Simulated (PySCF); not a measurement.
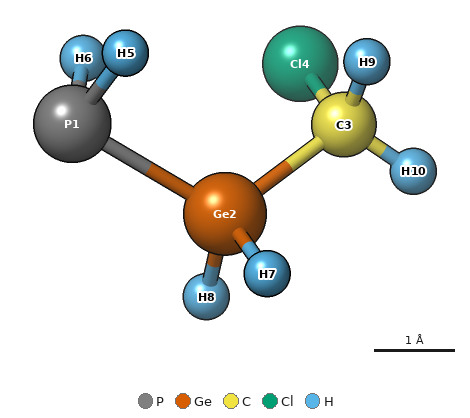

Figure 1. The structure (ball-and-stick view, seen at a tilt; atoms are numbered from 1 in the order of the input). Sticks mark near contacts. Bond lengths as drawn: C–Cl 1.78 Å, C–Ge 2.00 Å, C–H 1.09 Å, Ge–H 1.51 to 1.52 Å, Ge–P 2.30 Å and H–P 1.39 Å.

# NMR shielding calculation, with input and output: CH6ClGeP

System: CH6ClGeP, SMILES [PH2][GeH2][CH2]Cl.
Method: GIAO HSE06/pcSseg-1 NMR shielding, non-relativistic, gas phase (PySCF 2.14.0).

Some settings of this run were made unusual or wrong on purpose. The geometry comes from this level: GFN2-xTB. Figures and captions count atoms from 1; the log counts them from 0 in places.

**Input file**
```
{"job": {"kind": "nmr", "xc": "HSE06", "basis": "pcSseg-1", "pop": true, "grid": 0, "scf": {"max_cycle": 66}}, "charge": 0, "multiplicity": 1}
P      2.155504    -0.213743    -0.668851
Ge     0.185230     0.885660    -0.243755
C     -1.262433    -0.238539     0.558856
Cl    -1.630939    -1.538738    -0.596044
H      2.241551    -0.683629     0.637498
H      1.491646    -1.353201    -1.100229
H      0.385467     2.066461     0.684705
H     -0.401171     1.467073    -1.504108
H     -0.976563    -0.709332     1.496528
H     -2.179409     0.322641     0.712873
```

The first line tells a small driver script what to run in PySCF; the rest is the geometry in Å.

Run on 1 CPU thread, shared host.

Launched with:
```bash
OMP_NUM_THREADS=1 python <driver script> task.json out
```

**The program's output**
```
final grid: 10504 points
cycle   1  E = -2919.3635036877  dE = -5.288e-01  |g| = 8.737e-01  |ddm| = 2.911e+00
cycle   2  E = -2919.3430385529  dE =  2.047e-02  |g| = 8.946e-01  |ddm| = 9.166e-01
cycle   3  E = -2919.4120078674  dE = -6.897e-02  |g| = 9.551e-02  |ddm| = 6.232e-01
cycle   4  E = -2919.4133624333  dE = -1.355e-03  |g| = 2.493e-02  |ddm| = 1.364e-01
cycle   5  E = -2919.4135700601  dE = -2.076e-04  |g| = 5.903e-03  |ddm| = 4.669e-02
cycle   6  E = -2919.4135787812  dE = -8.721e-06  |g| = 2.068e-03  |ddm| = 7.606e-03
cycle   7  E = -2919.4135798989  dE = -1.118e-06  |g| = 2.998e-04  |ddm| = 2.251e-03
cycle   8  E = -2919.4135799235  dE = -2.452e-08  |g| = 7.521e-05  |ddm| = 4.683e-04
cycle   9  E = -2919.4135799249  dE = -1.386e-09  |g| = 1.846e-05  |ddm| = 1.109e-04
cycle  10  E = -2919.4135799250  dE = -9.732e-11  |g| = 3.129e-06  |ddm| = 2.824e-05
converged SCF energy = -2919.4135799250

GIAO shielding tensors (ppm)
atom      isotropic    diamagn.    paramagn.     s11        s22        s33       span
  0 P      637.387     965.795    -328.408    577.020    630.962    704.180    127.160
  1 Ge    1471.234    2756.244   -1285.010   1318.576   1507.568   1587.560    268.984
  2 C      149.898     250.603    -100.704    127.283    143.428    178.984     51.701
  3 Cl     921.796    1146.913    -225.117    812.317    858.295   1094.774    282.457
  4 H       30.672      29.411       1.261     25.029     27.369     39.618     14.589
  5 H       29.880      29.120       0.761     23.227     28.813     37.601     14.375
  6 H       27.258      29.173      -1.915     20.202     22.046     39.527     19.325
  7 H       27.610      29.074      -1.464     20.733     22.969     39.128     18.396
  8 H       28.648      30.248      -1.599     22.965     27.541     35.439     12.474
  9 H       28.304      29.691      -1.387     21.841     27.529     35.541     13.700
```

**What the run reported**

```csv
quantity,value
outcome,converged
total energy,−2919.413580 hartree
HOMO,−7.32 eV
LUMO,−0.17 eV
dipole moment,1.68 D
"isotropic shielding, P",637.4 ppm
"isotropic shielding, Ge",1471.2 ppm
"isotropic shielding, C",149.9 ppm
"isotropic shielding, Cl",921.8 ppm
"isotropic shielding, H",27.3 to 30.7 ppm
wall time,19 s
peak memory,0.75 GiB
```

**Diagnosis**

Some settings of this run were drawn to be unusual or wrong; see grid = 0. It converged; results that depend on the unusual settings are not reference values. Spin–orbit coupling is left out, which matters for the heavy atoms.

Hardware: one thread of Arm Neoverse V2. The machine was shared with other jobs.
